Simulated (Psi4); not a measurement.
# H3S+ (sulfonium), step by step, part 2 of 2

Psi4 1.11. The steps go on from the part before.

## Step 4: The energy at CCSD(T)/cc-pVDZ (run 3)

calc.py

```python
import psi4

psi4.set_memory('1600 MB')
psi4.set_num_threads(1)
psi4.core.set_output_file('run.log', False)

geom = psi4.geometry("""
1 1
S      0.301493    -0.100872    -0.445757
H      0.866488     0.284858     0.742904
H     -0.499795    -1.057792     0.122650
H     -0.664292     0.872639    -0.425734
symmetry c1
""")

psi4.set_options({
    'basis': 'cc-pVDZ',
    'reference': 'rhf',
    'scf_type': 'pk',
    'freeze_core': True,
})

E, wfn = psi4.energy("ccsd(t)", return_wfn=True)
print(f'ccsd(t) energy: {E:.10f} Eh')
```

The run is started by

```sh
$ python calc.py
```

run.log, shortened:

```text
[...]
  Running in c1 symmetry.
[...]
  Nuclear repulsion =   19.309331334525165
[...]
  Multiplicity = 1
[...]
  Nalpha       = 9
  Nbeta        = 9
[...]
    Number of basis functions: 33
[...]
   @RHF iter   1:  -398.93095018338283    2.42048e-01   6.11375e-03 ADIIS/DIIS
[...]
   @RHF iter   9:  -398.97242957815644   -4.14957e-12   8.04364e-09 DIIS
[...]
    Orbital Energies [Eh]
    ---------------------
    Doubly Occupied:
       1A    -92.329992     2A     -9.330128     3A     -7.010910
       4A     -7.010910     5A     -7.009387     6A     -1.333782
       7A     -0.894540     8A     -0.894527     9A     -0.785000
[...]
  @RHF Final Energy:  -398.97242957815644
   => Energetics <=
    Nuclear Repulsion Energy =             19.3093313345251651
    One-Electron Energy =                -583.3651727386690027
    Two-Electron Energy =                 165.0834118259874117
    Total Energy =                       -398.9724295781564365
[...]
 Multipole Moments:
 ------------------------------------------------------------------------------------
     Multipole            Electronic (a.u.)      Nuclear  (a.u.)        Total (a.u.)
 ------------------------------------------------------------------------------------
 L = 1.  Multiply by 2.5417464519 to convert [e a0] to [Debye]
 Dipole X            :          0.5795908           -1.0286373           -0.4490464
 Dipole Y            :         -0.1939679            0.3442725            0.1503046
 Dipole Z            :         -0.8568469            1.5206850            0.6638381
 Magnitude           :                                                    0.8154233
[...]
      * MP2 total energy                      = -399.119444224700715
[...]
      * CCSD total energy                     = -399.145941589584083
[...]
      * CCSD(T) total energy                  = -399.149758930263488
```

On the terminal:

```text
ccsd(t) energy: -399.1497589303 Eh
```

Wall time 3.6 s (1 thread of Intel Xeon Platinum 8375C at 2.90GHz (Ice Lake), shared host); peak memory 0.27 GiB.

## Step 5: The excited states at TDA-B3LYP/cc-pVDZ (density fitting, save jk yes) (run 4)

calc.py

```python
import psi4

psi4.set_memory(1600000000)
psi4.set_num_threads(1)
psi4.core.set_output_file('h3s.out', False)

m = psi4.geometry("""
1 1
S
H 1 1.371467
H 1 1.371439 2 94.45786
H 1 1.371446 3 94.46177 2 -94.83956
units angstrom
""")

options = {'basis': 'cc-pVDZ', 'reference': 'rks', 'save_jk': True}
psi4.set_options(options)

from psi4.driver.procrouting.response.scf_response import tdscf_excitations
E, wfn = psi4.energy("B3LYP", return_wfn=True)
states = tdscf_excitations(wfn, states=6, tda=True)
for k, s in enumerate(states, 1):
    print(f"root {k}: {s['EXCITATION ENERGY'] * 27.211386:.4f} eV  f = {s['OSCILLATOR STRENGTH (LEN)']:.4f}  {s['SYMMETRY']}")
print(f'B3LYP energy: {E:.10f} Eh')
```

The run is started by

```sh
$ python calc.py
```

h3s.out:

```text
=> Loading Basis Set <=

    Name: CC-PVDZ
    Role: ORBITAL
    Keyword: BASIS

         ---------------------------------------------------------
                                   SCF
                              RKS Reference
                        1 Threads,   1525 MiB Core
         ---------------------------------------------------------

  ==> Geometry <==

    Molecular point group: c1
    Full point group: C1

    Geometry (in Angstrom), charge = 1, multiplicity = 1:

       Center              X                  Y                   Z               Mass
    ------------   -----------------  -----------------  -----------------  -----------------
         S           -0.039235739187    -0.036054686239    -0.033353453950    31.972071174400
         H           -0.039235739187    -0.036054686239     1.338113546050     1.007825032230
         H           -0.039235739187     1.331235394433    -0.139949729761     1.007825032230
         H            1.323179444305    -0.151387928965    -0.140064474128     1.007825032230

  Running in c1 symmetry.

  Rotational constants: A =      4.80910  B =      4.80883  C =      4.12565 [cm^-1]
  Rotational constants: A = 144173.08394  B = 144165.05782  C = 123683.86674 [MHz]
  Nuclear repulsion =   19.309333519949107

  Charge       = 1
  Multiplicity = 1
  Electrons    = 18
  Nalpha       = 9
  Nbeta        = 9

  ==> Algorithm <==

  SCF Algorithm Type is DF.
  DIIS enabled.
  MOM disabled.
  Fractional occupation disabled.
  Guess Type is SAD.
  Energy threshold   = 1.00e-06
  Density threshold  = 1.00e-06
  Integral threshold = 1.00e-12

  ==> Primary Basis <==

  Basis Set: CC-PVDZ
    Blend: CC-PVDZ
    Number of shells: 17
    Number of basis functions: 33
    Number of Cartesian functions: 34
    Spherical Harmonics?: true
    Max angular momentum: 2

  ==> DFT Potential <==

   => LibXC <=

    Version 7.1.2

   => Composite Functional: B3LYP <=

    B3LYP Hyb-GGA Exchange-Correlation Functional

    Deriv               =              1
    GGA                 =           TRUE
    Meta                =          FALSE

    Exchange Hybrid     =           TRUE
    MP2 Hybrid          =          FALSE

   => Exchange Functionals <=

    0.0800   Slater exchange
    0.7200         Becke 88

   => Exact (HF) Exchange <=

    0.2000               HF

   => Correlation Functionals <=

    0.1900   Vosko, Wilk & Nusair (VWN5_RPA)
    0.8100   Lee, Yang & Parr

   => LibXC Density Thresholds  <==

    XC_HYB_GGA_XC_B3LYP:  1.00E-15

   => Molecular Quadrature <=

    Radial Scheme          =       TREUTLER
    Pruning Scheme         =           NONE
    Nuclear Scheme         =       TREUTLER

    Blocking Scheme        =         OCTREE
    BS radius alpha        =              1
    Pruning alpha          =              1
    Radial Points          =             75
    Spherical Points       =            302
    Total Points           =          86804
    Total Blocks           =            709
    Max Points             =            256
    Max Functions          =             33
    Weights Tolerance      =       1.00E-15

   => Loading Basis Set <=

    Name: (CC-PVDZ AUX)
    Role: JKFIT
    Keyword: DF_BASIS_SCF

  ==> Integral Setup <==

  DFHelper Memory: AOs need 0.002 GiB; user supplied 1.034 GiB.
  SCF_SUBTYPE=INCORE selected. In-core MEM_DF algorithm will be used.
  Using in-core AOs.

  ==> MemDFJK: Density-Fitted J/K Matrices <==

    J tasked:                   Yes
    K tasked:                   Yes
    wK tasked:                   No
    Memory [MiB]:              1059
    Algorithm:                 Core
    Schwarz Cutoff:           1E-12
    Mask sparsity (%):       0.0000
    Fitting Condition:        1E-10

   => Auxiliary Basis Set <=

  Basis Set: (CC-PVDZ AUX)
    Blend: CC-PVDZ-JKFIT
    Number of shells: 63
    Number of basis functions: 181
    Number of Cartesian functions: 205
    Spherical Harmonics?: true
    Max angular momentum: 3

  Cached 100.0% of DFT collocation blocks in 0.083 [GiB].

  Minimum eigenvalue in the overlap matrix is 2.4323083376E-02.
  Reciprocal condition number of the overlap matrix is 6.2826067725E-03.
    Using symmetric orthogonalization.

  ==> Pre-Iterations <==

  SCF Guess: Superposition of Atomic Densities via on-the-fly atomic UHF (no occupation information).

   -------------------------
    Irrep   Nso     Nmo
   -------------------------
     A         33      33
   -------------------------
    Total      33      33
   -------------------------

  ==> Iterations <==

                           Total Energy        Delta E     RMS |[F,P]|

   @DF-RKS iter SAD:  -399.93970576770408   -3.99940e+02   0.00000e+00
   @DF-RKS iter   1:  -399.68327632626961    2.56429e-01   3.00237e-03 DIIS/ADIIS
   @DF-RKS iter   2:  -399.68512927170292   -1.85295e-03   2.31388e-03 DIIS/ADIIS
   @DF-RKS iter   3:  -399.68860182251660   -3.47255e-03   2.25593e-04 DIIS/ADIIS
   @DF-RKS iter   4:  -399.68863886475486   -3.70422e-05   1.89663e-05 DIIS
   @DF-RKS iter   5:  -399.68863911685520   -2.52100e-07   4.45707e-06 DIIS
   @DF-RKS iter   6:  -399.68863913091144   -1.40562e-08   1.76480e-07 DIIS
  Energy and wave function converged.

  ==> Post-Iterations <==

   Electrons on quadrature grid:
      Ntotal   =   18.0000035025 ; deviation = 3.502e-06

    Orbital Energies [Eh]
    ---------------------

    Doubly Occupied:

       1A    -89.250274     2A     -8.310481     3A     -6.271766
       4A     -6.271765     5A     -6.267085     6A     -1.096188
       7A     -0.754509     8A     -0.754498     9A     -0.656051

    Virtual:

      10A     -0.261646    11A     -0.261636    12A     -0.233280
      13A      0.048942    14A      0.048946    15A      0.157439
      16A      0.185885    17A      0.185891    18A      0.201702
      19A      0.271417    20A      0.307635    21A      0.307639
      22A      0.567636    23A      0.659228    24A      0.659248
      25A      0.974410    26A      1.057569    27A      1.057588
      28A      1.240923    29A      1.240935    30A      1.343380
      31A      1.668146    32A      1.803503    33A      1.803535

    Final Occupation by Irrep:
              A
    DOCC [     9 ]
    NA   [     9 ]
    NB   [     9 ]

  @DF-RKS Final Energy:  -399.68863913091144

   => Energetics <=

    Nuclear Repulsion Energy =             19.3093335199491065
    One-Electron Energy =                -583.5514665679070276
    Two-Electron Energy =                 185.8926715704450316
    DFT Exchange-Correlation Energy =     -21.3391776533985187
    Empirical Dispersion Energy =           0.0000000000000000
    VV10 Nonlocal Energy =                  0.0000000000000000
    Total Energy =                       -399.6886391309114401

Computation Completed

Properties will be evaluated at   0.000000,   0.000000,   0.000000 [a0]

Properties computed using the SCF density matrix

 Multipole Moments:

 ------------------------------------------------------------------------------------
     Multipole            Electronic (a.u.)      Nuclear  (a.u.)        Total (a.u.)
 ------------------------------------------------------------------------------------

 L = 1.  Multiply by 2.5417464519 to convert [e a0] to [Debye]
 Dipole X            :         -0.6684845            1.1658403            0.4973558
 Dipole Y            :         -0.6143025            1.0713194            0.4570169
 Dipole Z            :         -0.5682753            0.9910557            0.4227803
 Magnitude           :                                                    0.7968503

 ------------------------------------------------------------------------------------

	total time  =          3 seconds =       0.05 minutes

******************************************************************************************
**********                               WARNING                                **********
**********       The names of excited state variables changed between 1.5       **********
**********     and 1.6. For a quick solution, remove the symmetry specifier     **********
**********   from the variable name. For full details, see 'Notes on Psivars'   **********
**********                        in the documentation.                         **********
******************************************************************************************

         ---------------------------------------------------------
                         TDSCF excitation energies
         ---------------------------------------------------------

  ==> Options <==

     Residual threshold  : 1.0000e-04
     Initial guess       : denominators
     Reference           : RHF
     Solver type         : TDA (Davidson)

  ==> Requested Excitations <==

      6 singlet states with A symmetry

  ==> Seeking the lowest 6 singlet states with A symmetry

                         Generalized Davidson Solver

  ==> Options <==

    Max number of iterations        = 60
    Eigenvector tolerance           = 1.0000e-04
    Max number of expansion vectors = 1200

  => Iterations <=
                           Max[D[value]]     Max[|R|]   # vectors
  DavidsonSolver iter   1:   4.67551e-01  4.51659e-02     24
  DavidsonSolver iter   2:   2.63353e-03  4.60393e-03     30
  DavidsonSolver iter   3:   2.41019e-05  1.97765e-04     36
  DavidsonSolver iter   4:   2.99138e-08  7.96440e-05     40      Converged

******************************************************************************************
**********                               WARNING                                **********
**********  Length-gauge rotatory strengths are **NOT** gauge-origin invariant  **********
******************************************************************************************

                                    Excitation Energy         Total Energy        Oscillator Strength             Rotatory Strength
     #   Sym: GS->ES (Trans)        au              eV              au          au (length)    au (velocity)    au (length)    au (velocity)
    ---- -------------------- --------------- --------------- --------------- --------------- --------------- --------------- ---------------
     1        A->A (1 A)       0.36162         9.84017        -399.32702       0.0784          0.0206         -0.0000         -0.0000
     2        A->A (1 A)       0.36163         9.84048        -399.32701       0.0784          0.0206          0.0000          0.0000
     3        A->A (1 A)       0.37870         10.30497       -399.30994       0.0865          0.0846          0.0000          0.0000
     4        A->A (1 A)       0.43008         11.70320       -399.25855       0.0000          0.0000          0.0000          0.0000
     5        A->A (1 A)       0.46489         12.65018       -399.22375       0.0051          0.0008         -0.0000         -0.0000
     6        A->A (1 A)       0.46489         12.65039       -399.22375       0.0051          0.0008          0.0000          0.0000

Contributing excitations
Only contributions with abs(coeff) > 1.00e-01 will be printed:

Excited State    1 (1 A):   0.36162 au   126.00 nm f = 0.0784
  Sums of squares: Xssq =  1.000000e+00
      7a  ->  10a     0.183605 ( 3.371%)
      8a  ->  11a     0.183570 ( 3.370%)
      9a  ->  10a    -0.951853 (90.602%)

Excited State    2 (1 A):   0.36163 au   125.99 nm f = 0.0784
  Sums of squares: Xssq =  1.000000e+00
      7a  ->  11a     0.183616 ( 3.371%)
      8a  ->  10a    -0.183614 ( 3.371%)
      9a  ->  11a     0.951843 (90.600%)

Excited State    3 (1 A):   0.37870 au   120.31 nm f = 0.0865
  Sums of squares: Xssq =  1.000000e+00
      7a  ->  11a    -0.118854 ( 1.413%)
      8a  ->  10a    -0.118889 ( 1.413%)
      9a  ->  12a    -0.984539 (96.932%)

Excited State    4 (1 A):   0.43008 au   105.94 nm f = 0.0000
  Sums of squares: Xssq =  1.000000e+00
      7a  ->  10a    -0.702235 (49.313%)
      8a  ->  11a     0.702303 (49.323%)

Excited State    5 (1 A):   0.46489 au   98.01 nm f = 0.0051
  Sums of squares: Xssq =  1.000000e+00
      7a  ->  10a     0.485245 (23.546%)
      7a  ->  12a    -0.243148 ( 5.912%)
      8a  ->  11a     0.485226 (23.544%)
      8a  ->  12a     0.659098 (43.441%)
      9a  ->  10a     0.113612 ( 1.291%)

Excited State    6 (1 A):   0.46489 au   98.01 nm f = 0.0051
  Sums of squares: Xssq =  1.000000e+00
      7a  ->  11a     0.485140 (23.536%)
      7a  ->  12a    -0.659079 (43.439%)
      8a  ->  10a    -0.485297 (23.551%)
      8a  ->  12a    -0.243289 ( 5.919%)
      9a  ->  11a    -0.113659 ( 1.292%)

******************************************************************************************
**********                               WARNING                                **********
**********       The names of excited state variables changed between 1.5       **********
**********     and 1.6. For a quick solution, remove the symmetry specifier     **********
**********   from the variable name. For full details, see 'Notes on Psivars'   **********
**********                        in the documentation.                         **********
******************************************************************************************
```

The script printed:

```text
root 1: 9.8402 eV  f = 0.0784  A
root 2: 9.8405 eV  f = 0.0784  A
root 3: 10.3050 eV  f = 0.0865  A
root 4: 11.7032 eV  f = 0.0000  A
root 5: 12.6502 eV  f = 0.0051  A
root 6: 12.6504 eV  f = 0.0051  A
B3LYP energy: -399.6886391309 Eh
```

Run time: 7.5 s. Hardware: 1 thread of Intel Xeon Platinum 8375C at 2.90GHz (Ice Lake), shared host; peak memory 0.31 GiB.

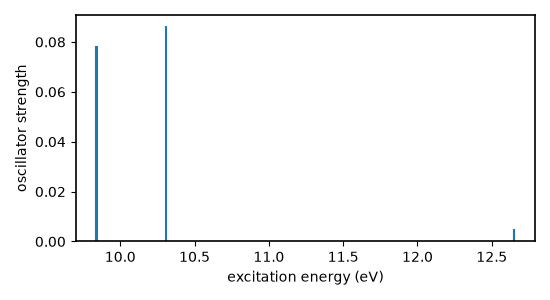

Vertical excitations as sticks.

The roots found:

| excited state | energy (eV) | strength | label |
| --- | --- | --- | --- |
| 1 | 9.840 | 0.0784 | A 1 |
| 2 | 9.840 | 0.0784 | A 1 |
| 3 | 10.305 | 0.0865 | A 1 |
| 4 | 11.703 | 0.0000 | A 1 |
| 5 | 12.650 | 0.0051 | A 1 |
| 6 | 12.650 | 0.0051 | A 1 |

## Step 6: What came out

What follows sums up all 2 parts.

| quantity | value |
| --- | --- |
| run 1, B3LYP-D3(BJ)/cc-pVDZ: total energy at the end | -399.69093 Eh |
| run 1, B3LYP-D3(BJ)/cc-pVDZ: HOMO energy | -17.85 eV |
| run 1, B3LYP-D3(BJ)/cc-pVDZ: LUMO energy | -7.12 eV |
| run 1, B3LYP-D3(BJ)/cc-pVDZ: HOMO–LUMO gap | 10.73 eV |
| run 1, B3LYP-D3(BJ)/cc-pVDZ: dispersion energy | -6.02 kJ/mol |
| run 2, B3LYP-D3(BJ)/cc-pVDZ: lowest harmonic wavenumber | 1043 cm⁻¹ |
| run 2, B3LYP-D3(BJ)/cc-pVDZ: highest harmonic wavenumber | 2599 cm⁻¹ |
| run 2, B3LYP-D3(BJ)/cc-pVDZ: zero-point energy | 67.1 kJ/mol |
| run 2, B3LYP-D3(BJ)/cc-pVDZ: ideal-gas entropy at 600 K (symmetry number 3 as used) | 57.1 cal/(mol K) |
| run 3, CCSD(T)/cc-pVDZ: total energy | -399.14976 Eh |
| run 3, CCSD(T)/cc-pVDZ: HOMO energy (Hartree–Fock orbitals) | -21.36 eV |
| run 3, CCSD(T)/cc-pVDZ: LUMO energy (Hartree–Fock orbitals) | -2.91 eV |
| run 3, CCSD(T)/cc-pVDZ: HOMO–LUMO gap (Hartree–Fock orbitals) | 18.45 eV |
| run 3, CCSD(T)/cc-pVDZ: correlation energy (5 core orbitals frozen) | -177.3 mEh |
| run 3, CCSD(T)/cc-pVDZ: (T) correction | -3.82 mEh |
| run 3, CCSD(T)/cc-pVDZ: T1 diagnostic | 0.009 |
| run 4, TDA-B3LYP/cc-pVDZ: ground-state or mean-field energy | -399.68864 Eh |
| run 4, TDA-B3LYP/cc-pVDZ: HOMO energy (B3LYP Kohn–Sham orbitals) | -17.85 eV |
| run 4, TDA-B3LYP/cc-pVDZ: LUMO energy (B3LYP Kohn–Sham orbitals) | -7.12 eV |
| run 4, TDA-B3LYP/cc-pVDZ: HOMO–LUMO gap (B3LYP Kohn–Sham orbitals) | 10.73 eV |
| run 4, TDA-B3LYP/cc-pVDZ: lowest excitation energy | 9.84 eV |

The optimisation (run 1, B3LYP-D3(BJ)/cc-pVDZ) took 4 steps and changed the energy by -0.011 eV. All 6 modes (run 2, B3LYP-D3(BJ)/cc-pVDZ) are real, so the shape is a minimum at this level. The triples (run 3, CCSD(T)/cc-pVDZ) make up 2.2 % of the correlation energy. The brightest of the 6 transitions from the ground state lies at 9.84 eV (126 nm, f = 0.157, degenerate roots summed). The basis has no diffuse functions, so Rydberg states are missing or pushed up, and the true lowest state may lie lower.
